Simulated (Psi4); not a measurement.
**[CF3]− (SMILES F[C-](F)F) at MP2/aug-cc-pV(D+d)Z (ZORA, fitted SCF)**

What is the vertical ionisation energy of [CF3]− at MP2/aug-cc-pV(D+d)Z (ZORA, fitted SCF)? The job is set up through a Python script.

The calculation is run with Psi4 1.11.

1 further run of the same task is left out (set aside as unsound or not needed).

### 1 The system as given

[CF3]−: 4 atoms, total charge -1, spin state singlet. As SMILES, `F[C-](F)F`. The coordinates come from a PBE0-D4/def2-TZVPD (4 decimals) relaxation.

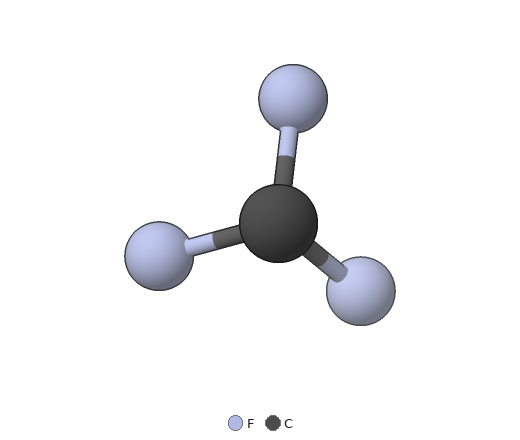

Viewed from a chosen angle; fluorine light blue, carbon dark grey.

### 2 The energy at MP2/aug-cc-pV(D+d)Z (ZORA, fitted SCF)

Contents of cf3.sdf:

```

     RDKit          3D

  4  3  0  0  0  0  0  0  0  0999 V2000
   -1.2221    0.0388    0.3319 F   0  0  0  0  0  0  0  0  0  0  0  0
   -0.0667   -0.1005   -0.4815 C   0  0  0  0  0  0  0  0  0  0  0  0
    0.6702   -1.0344    0.2937 F   0  0  0  0  0  0  0  0  0  0  0  0
    0.6187    1.0961   -0.1442 F   0  0  0  0  0  0  0  0  0  0  0  0
  2  1  1  0
  3  2  1  0
  4  2  1  0
M  CHG  1   2  -1
M  END
$$$$
```

Contents of calc.py:

```python
import psi4
from rdkit import Chem

psi4.set_memory(1600000000)
psi4.set_num_threads(1)
psi4.set_output_file('psi4.out', False)

rd = Chem.SDMolSupplier('cf3.sdf', removeHs=False, sanitize=False)[0]
xyz = rd.GetConformer().GetPositions()
atoms = '\n'.join(f'{a.GetSymbol()} {x:.4f} {y:.4f} {z:.4f}' for a, (x, y, z) in zip(rd.GetAtoms(), xyz))
geom = psi4.geometry('-1 1\n' + atoms + '')

psi4.set_options(dict(scf_type='df', mp2_type='conv', relativistic='zora'))

e_tot = psi4.energy("mp2/aug-cc-pV(D+d)Z")
print(f'mp2/aug-cc-pV(D+d)Z energy: {e_tot:.10f} Eh')
```

The run is started by

```bash
$ python calc.py
```

psi4.out:

```text
Psi4 1.11 release

Relativistic analytic gradients are not implemented yet, re-routing to finite differences.

   => Loading Basis Set <=

    Name: AUG-CC-PV(D+D)Z
    Role: ORBITAL
    Keyword: BASIS

         ---------------------------------------------------------
                                   SCF
                              RHF Reference
                        1 Threads,   1525 MiB Core
         ---------------------------------------------------------

  ==> Geometry <==

    Molecular point group: c1
    Full point group: C1

    Geometry (in Angstrom), charge = -1, multiplicity = 1:

       Center              X                  Y                   Z               Mass
    ------------   -----------------  -----------------  -----------------  -----------------
         F           -1.228893128606     0.028605965906     0.283087462035    18.998403162730
         C           -0.073493128606    -0.110694034094    -0.530312537965    12.000000000000
         F            0.663406871394    -1.044594034094     0.244887462035    18.998403162730
         F            0.611906871394     1.085905965906    -0.193012537965    18.998403162730

  Running in c1 symmetry.

  Rotational constants: A =      0.34193  B =      0.34186  C =      0.18745 [cm^-1]
  Rotational constants: A =  10250.81930  B =  10248.70362  C =   5619.73764 [MHz]
  Nuclear repulsion =  119.483227598376715

  Charge       = -1
  Multiplicity = 1
  Electrons    = 34
  Nalpha       = 17
  Nbeta        = 17

  ==> Algorithm <==

  SCF Algorithm Type is DF.
  DIIS enabled.
  MOM disabled.
  Fractional occupation disabled.
  Guess Type is SAD.
  Energy threshold   = 1.00e-08
  Density threshold  = 1.00e-08
  Integral threshold = 1.00e-12

  ==> Primary Basis <==

  Basis Set: AUG-CC-PV(D+D)Z
    Blend: AUG-CC-PV(D+D)Z
    Number of shells: 36
    Number of basis functions: 92
    Number of Cartesian functions: 100
    Spherical Harmonics?: true
    Max angular momentum: 2

   => Loading Basis Set <=

    Name: (AUG-CC-PV(D+D)Z AUX)
    Role: JKFIT
    Keyword: DF_BASIS_SCF

  ==> Integral Setup <==

  DFHelper Memory: AOs need 0.024 GiB; user supplied 1.118 GiB.
  SCF_SUBTYPE=INCORE selected. In-core MEM_DF algorithm will be used.
  Using in-core AOs.

  ==> MemDFJK: Density-Fitted J/K Matrices <==

    J tasked:                   Yes
    K tasked:                   Yes
    wK tasked:                   No
    Memory [MiB]:              1144
    Algorithm:                 Core
    Schwarz Cutoff:           1E-12
    Mask sparsity (%):       0.0000
    Fitting Condition:        1E-10

   => Auxiliary Basis Set <=

  Basis Set: (AUG-CC-PV(D+D)Z AUX)
    Blend: AUG-CC-PVDZ-JKFIT
    Number of shells: 112
    Number of basis functions: 344
    Number of Cartesian functions: 404
    Spherical Harmonics?: true
    Max angular momentum: 3

 OEINTS: Using relativistic (ZORA) kinetic integrals.

        ____  ____  ___  ___
       /_  / / __ \/ _ \/ _ |
        / /_/ /_/ / , _/ __ |
       /___/\____/_/|_/_/ |_|
      ========================

  ==> ZORA Details <==
    Total number of grid points: 991411
    Total number of batches: 6670
    Using 1 thread(s)

  Minimum eigenvalue in the overlap matrix is 2.9936183219E-03.
  Reciprocal condition number of the overlap matrix is 4.8830310735E-04.
    Using symmetric orthogonalization.

  ==> Pre-Iterations <==

  SCF Guess: Superposition of Atomic Densities via on-the-fly atomic UHF (no occupation information).

   -------------------------
    Irrep   Nso     Nmo
   -------------------------
     A         92      92
   -------------------------
    Total      92      92
   -------------------------

  ==> Iterations <==

                           Total Energy        Delta E     RMS |[F,P]|

   @DF-RHF iter SAD:  -335.47322224612515   -3.35473e+02   0.00000e+00
   @DF-RHF iter   1:  -336.52858747540722   -1.05537e+00   4.98893e-03 DIIS/ADIIS
   @DF-RHF iter   2:  -336.58100963613356   -5.24222e-02   3.12244e-03 DIIS/ADIIS
   @DF-RHF iter   3:  -336.60536358066389   -2.43539e-02   3.11288e-04 DIIS/ADIIS
   @DF-RHF iter   4:  -336.60614439010709   -7.80809e-04   8.33664e-05 DIIS
   @DF-RHF iter   5:  -336.60620907048684   -6.46804e-05   2.69884e-05 DIIS
   @DF-RHF iter   6:  -336.60621705253982   -7.98205e-06   8.16585e-06 DIIS
   @DF-RHF iter   7:  -336.60621804304134   -9.90502e-07   1.82812e-06 DIIS
   @DF-RHF iter   8:  -336.60621808698147   -4.39401e-08   4.14550e-07 DIIS
   @DF-RHF iter   9:  -336.60621808947536   -2.49389e-09   1.09745e-07 DIIS
   @DF-RHF iter  10:  -336.60621808961571   -1.40346e-10   4.47327e-08 DIIS
   @DF-RHF iter  11:  -336.60621808962401   -8.29914e-12   9.21154e-09 DIIS
  Energy and wave function converged.

  ==> Post-Iterations <==

    Orbital Energies [Eh]
    ---------------------

    Doubly Occupied:

       1A    -26.128114     2A    -26.128053     3A    -26.128026
       4A    -11.191172     5A     -1.428575     6A     -1.345839
       7A     -1.345771     8A     -0.674543     9A     -0.514007
      10A     -0.514004    11A     -0.493841    12A     -0.430503
      13A     -0.430475    14A     -0.380547    15A     -0.380517
      16A     -0.373208    17A     -0.140605

    Virtual:

      18A      0.241942    19A      0.241944    20A      0.248007
      21A      0.269738    22A      0.402833    23A      0.402845
      24A      0.448746    25A      0.448753    26A      0.459842
      27A      0.508196    28A      0.523201    29A      0.523204
      30A      0.527229    31A      0.554623    32A      0.554648
      33A      0.619365    34A      0.707825    35A      0.707849
      36A      0.735796    37A      0.833109    38A      0.891195
      39A      0.891226    40A      0.912924    41A      0.912931
      42A      1.070591    43A      1.230770    44A      1.230807
      45A      1.474917    46A      1.521470    47A      1.521494
      48A      1.525852    49A      1.659797    50A      1.659830
      51A      1.668350    52A      1.688710    53A      1.745960
      54A      1.746002    55A      1.824362    56A      1.824388
      57A      1.832809    58A      1.941276    59A      1.941278
      60A      2.005794    61A      2.005816    62A      2.013443
      63A      2.068322    64A      2.243852    65A      2.243899
      66A      2.318876    67A      2.319027    68A      2.362517
      69A      2.416252    70A      2.480136    71A      2.480147
      72A      2.799216    73A      2.799307    74A      2.840874
      75A      3.617499    76A      3.650828    77A      3.650938
      78A      5.065276    79A      5.132817    80A      5.132823
      81A      5.169896    82A      5.190177    83A      5.190185
      84A      5.197655    85A      5.241587    86A      5.241605
      87A      5.275686    88A      5.328404    89A      5.328412
      90A      5.456088    91A      5.501578    92A      5.501583

    Final Occupation by Irrep:
              A
    DOCC [    17 ]
    NA   [    17 ]
    NB   [    17 ]

  @DF-RHF Final Energy:  -336.60621808962401

   => Energetics <=

    Nuclear Repulsion Energy =            119.4832275983767147
    One-Electron Energy =                -716.1232960030295089
    Two-Electron Energy =                 260.0338503150287579
    Total Energy =                       -336.6062180896240079

Computation Completed

Properties will be evaluated at   0.000000,   0.000000,   0.000000 [a0]

Properties computed using the SCF density matrix

 Multipole Moments:

 ------------------------------------------------------------------------------------
     Multipole            Electronic (a.u.)      Nuclear  (a.u.)        Total (a.u.)
 ------------------------------------------------------------------------------------

 L = 1.  Multiply by 2.5417464519 to convert [e a0] to [Debye]
 Dipole X            :          0.1101163           -0.0437911            0.0663252
 Dipole Y            :          0.1661258           -0.0659573            0.1001684
 Dipole Z            :          0.7930773           -0.3159882            0.4770891
 Magnitude           :                                                    0.4919824

 ------------------------------------------------------------------------------------

	total time  =         11 seconds =       0.18 minutes
 MINTS: Wrapper to libmints.

   Calculation information:
      Number of threads:                 1
      Number of atoms:                   4
      Number of AO shells:              36
      Number of SO shells:              36
      Number of primitives:            100
      Number of atomic orbitals:       100
      Number of basis functions:        92

      Number of irreps:                  1
      Integral cutoff                 1.00e-12
      Number of functions per irrep: [  92 ]

 OEINTS: Overlap, kinetic, potential, dipole, and quadrupole integrals
         stored in file 35.

      Computing two-electron integrals...done
      Computed 9008445 non-zero two-electron integrals.
        Stored in file 33.

  Module OCC Options:
  ----------------------------------------------------------------------------
  ACTIVE                        => (empty)
  BASIS_RELATIVISTIC            => (empty)
  BENCH                         => (empty)
  CACHELEVEL                    => (empty)
  CCL_ENERGY                    => (empty)
  CC_MAXITER                    => (empty)
  CC_TYPE                       => (empty)
  CEPA_OS_SCALE                 => (empty)
  CEPA_SOS_SCALE                => (empty)
  CEPA_SS_SCALE                 => (empty)
  CEPA_TYPE                     => (empty)
  CI_TYPE                       => (empty)
  CUBEPROP_BASIS_FUNCTIONS      => (empty)
  CUBEPROP_FILEPATH             => (empty)
  CUBEPROP_ISOCONTOUR_THRESHOLD => (empty)
  CUBEPROP_ORBITALS             => (empty)
  CUBEPROP_TASKS                => (empty)
  CUBIC_BASIS_TOLERANCE         => (empty)
  CUBIC_BLOCK_MAX_POINTS        => (empty)
  CUBIC_GRID_OVERAGE            => (empty)
  CUBIC_GRID_SPACING            => (empty)
  CUTOFF                        => (empty)
  DDX                           => (empty)
  DEBUG                         => (empty)
  DERTYPE                       => (empty)
  DF_BASIS_CC                   => (empty)
  DIE_IF_NOT_CONVERGED          => (empty)
  DIIS_MAX_VECS                 => (empty)
  DIIS_MIN_VECS                 => (empty)
  DKH_ORDER                     => (empty)
  DOCC                          => (empty)
  DO_DIIS                       => (empty)
  DO_LEVEL_SHIFT                => (empty)
  DO_SCS                        => (empty)
  DO_SOS                        => (empty)
  E3_SCALE                      => (empty)
  EA_POLES                      => (empty)
  EKT_EA                        => (empty)
  EKT_IP                        => (empty)
  EP_EA_POLES                   => (empty)
  EP_IP_POLES                   => (empty)
  EP_MAXITER                    => (empty)
  EXTERNAL_POTENTIAL_SYMMETRY   => (empty)
  E_CONVERGENCE                 => 1e-06           !
  FREEZE_CORE                   => (empty)
  FREEZE_CORE_POLICY            => (empty)
  FROZEN_DOCC                   => (empty)
  FROZEN_UOCC                   => (empty)
  INTEGRAL_PACKAGE              => (empty)
  IP_POLES                      => (empty)
  LEVEL_SHIFT                   => (empty)
  LITERAL_CFOUR                 => (empty)
  LS_THC_BASIS_TOLERANCE        => (empty)
  LS_THC_DF                     => (empty)
  LS_THC_PRUNING_SCHEME         => (empty)
  LS_THC_RADIAL_POINTS          => (empty)
  LS_THC_SPHERICAL_POINTS       => (empty)
  LS_THC_S_EPSILON              => (empty)
  LS_THC_WEIGHTS_TOLERANCE      => (empty)
  MAT_NUM_COLUMN_PRINT          => (empty)
  MAX_MOGRAD_CONVERGENCE        => (empty)
  MAX_RADIAL_MOMENT             => (empty)
  MBIS_D_CONVERGENCE            => (empty)
  MBIS_MAXITER                  => (empty)
  MBIS_PRUNING_SCHEME           => (empty)
  MBIS_RADIAL_POINTS            => (empty)
  MBIS_SPHERICAL_POINTS         => (empty)
  MOGRAD_DAMPING                => (empty)
  MOLDEN_WITH_VIRTUAL           => (empty)
  MO_MAXITER                    => (empty)
  MO_READ                       => (empty)
  MO_STEP_MAX                   => (empty)
  MO_WRITE                      => (empty)
  MP2_OS_SCALE                  => (empty)
  MP2_SOS_SCALE                 => (empty)
  MP2_SOS_SCALE2                => (empty)
  MP2_SS_SCALE                  => (empty)
  MP2_TYPE                      => CONV            !
  MP_TYPE                       => (empty)
  NAT_ORBS                      => (empty)
  NUM_FROZEN_DOCC               => (empty)
  NUM_FROZEN_UOCC               => (empty)
  NUM_GPUS                      => (empty)
  OCC_ORBS_PRINT                => (empty)
  OEPROP                        => (empty)
  OPT_METHOD                    => (empty)
  ORBITAL_OPTIMIZER_PACKAGE     => (empty)
  ORB_OPT                       => FALSE           !
  ORB_RESP_SOLVER               => (empty)
  ORTH_TYPE                     => (empty)
  OS_SCALE                      => (empty)
  PARENT_SYMMETRY               => (empty)
  PCG_BETA_TYPE                 => (empty)
  PCG_CONVERGENCE               => (empty)
  PCG_MAXITER                   => (empty)
  PCM                           => (empty)
  PE                            => (empty)
  PRINT                         => (empty)
  PRINT_NOONS                   => (empty)
  PROPERTIES                    => (empty)
  PROPERTIES_ORIGIN             => (empty)
  PUREAM                        => (empty)
  QC_MODULE                     => (empty)
  RAS1                          => (empty)
  RAS2                          => (empty)
  RAS3                          => (empty)
  RAS4                          => (empty)
  RELATIVISTIC                  => ZORA            !
  RELAXED                       => (empty)
  REMP_A                        => (empty)
  RESTRICTED_DOCC               => (empty)
  RESTRICTED_UOCC               => (empty)
  RMS_MOGRAD_CONVERGENCE        => (empty)
  R_CONVERGENCE                 => (empty)
  SCF_TYPE                      => DF              !
  SCREENING                     => (empty)
  SCS_TYPE                      => (empty)
  SOCC                          => (empty)
  SOS_TYPE                      => (empty)
  SPIN_SCALE_TYPE               => NONE            !
  SS_SCALE                      => (empty)
  SYMMETRIZE                    => (empty)
  TPDM_ABCD_TYPE                => (empty)
  WFN                           => (empty)
  WFN_TYPE                      => OMP2            !
  WRITER_FILE_LABEL             => (empty)
  ZORA_BASIS_TOLERANCE          => (empty)
  ZORA_NR_DEBUG                 => (empty)
  ZORA_PRUNING_SCHEME           => (empty)
  ZORA_RADIAL_POINTS            => (empty)
  ZORA_SPHERICAL_POINTS         => (empty)

 ==============================================================================
 ==============================================================================
 ==============================================================================

                             MP2

 ==============================================================================
 ==============================================================================
 ==============================================================================

	MO spaces per irreps...

	IRREP   FC    OCC   VIR  FV
	==============================
	   A     0    17    75    0
	==============================

	Memory is   1600 MB
	Cost of iabc is     48 MB
	Cost of abcd is    240 MB
	Switching to the incore algorithm for iabc..
	Switching to the incore algorithm for abcd..

	Computing MP2 energy using SCF MOs (Canonical MP2)...
	==============================================================================
	Nuclear Repulsion Energy (a.u.)    :   119.48322759837671
	SCF Energy (a.u.)                  :  -336.60621808962401
	REF Energy (a.u.)                  :  -336.60621808962401
	Alpha-Alpha Contribution (a.u.)    :    -0.10673418946224
	Alpha-Beta Contribution (a.u.)     :    -0.55801758182592
	Beta-Beta Contribution (a.u.)      :    -0.10673418946224
	Scaled_SS Correlation Energy (a.u.):    -0.07115612630816
	Scaled_OS Correlation Energy (a.u.):    -0.66962109819111
	SCS-MP2 Total Energy (a.u.)        :  -337.34699531412332
	SOS-MP2 Total Energy (a.u.)        :  -337.27583918781511
	SCSN-MP2 Total Energy (a.u.)       :  -336.98192243653102
	SCS-MP2-VDW Total Energy (a.u.)    :  -337.42721478382344
	SOS-PI-MP2 Total Energy (a.u.)     :  -337.38744270418027
	MP2 Correlation Energy (a.u.)      :    -0.77148596075039
	MP2 Total Energy (a.u.)            :  -337.37770405037440
	==============================================================================

	total time  =          1 seconds =       0.02 minutes
```

On the terminal:

```text
mp2/aug-cc-pV(D+d)Z energy: -337.3777040504 Eh
```

Run time: 15 s. Hardware: 1 thread of Intel Xeon Platinum 8488C (Sapphire Rapids), shared host; peak memory 0.67 GiB.

(Continued in part 2 of 2.)
